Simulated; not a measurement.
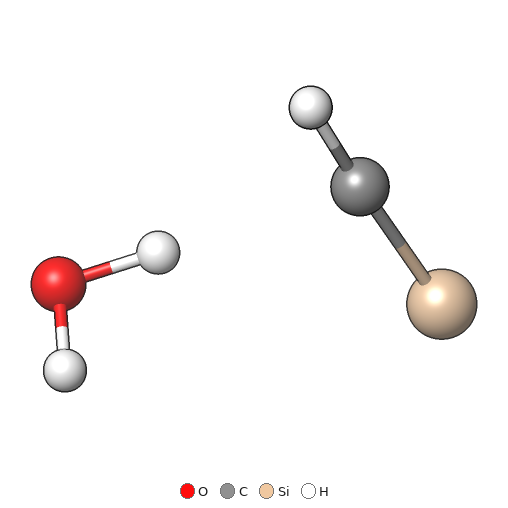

The species has charge −1 and is a spin singlet. The computed structure is the end point of a PBE0-D4/def2-TZVPD optimisation. No frequency run is at hand to confirm it as a minimum. Properties computed with RKS PBE0-D4/def2-TZVPPD.

Question: What is the HOMO energy (Kohn–Sham orbital)?

Answer: −0.90 eV.

Timing: the PBE0-D4/def2-TZVPPD run behind this (6 atoms in its input) took 2.2 s on 2 threads of Arm Neoverse V1. The host was shared, so the time is rough. The program was a development build.
